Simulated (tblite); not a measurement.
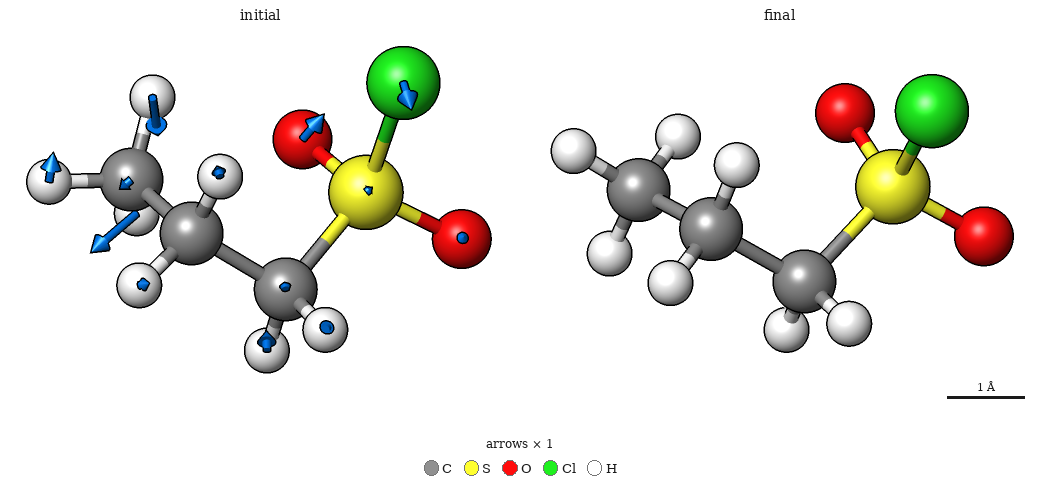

The structure of C₃H₇ClO₂S before (left) and after (right) a relaxation, at one scale. The blue arrows give the displacements, at their true length.

A ball-and-stick model, seen at a tilt.

These are results of tblite, GFN2-xTB geometry optimisation, gas phase, not measurements. 

### What changed between the two?

After 107 geometry steps the energy has fallen by 19.5 kcal/mol. An H atom moves most after the best rigid fit: 0.90 Å. By element the largest moves are H 0.90 Å, O 0.49 Å, Cl 0.48 Å, C 0.22 Å, S 0.12 Å. Near-neighbour distances that change, for instance: O–S 1.515 → 1.427 Å, C–H 1.116 → 1.087 Å, Cl–S 2.068 → 2.042 Å, C–C 1.500 → 1.524 Å. Among the angles between lasting bonds that change: C–S–Cl 110.7° → 101.1°, O–S–O 111.1° → 118.5°, S–C–H 111.2° → 103.9°. Among other motions, groups turn about C–C by about 40°. Cost: 0.75 s on 1 thread of Arm Neoverse V1, with other jobs on the host.
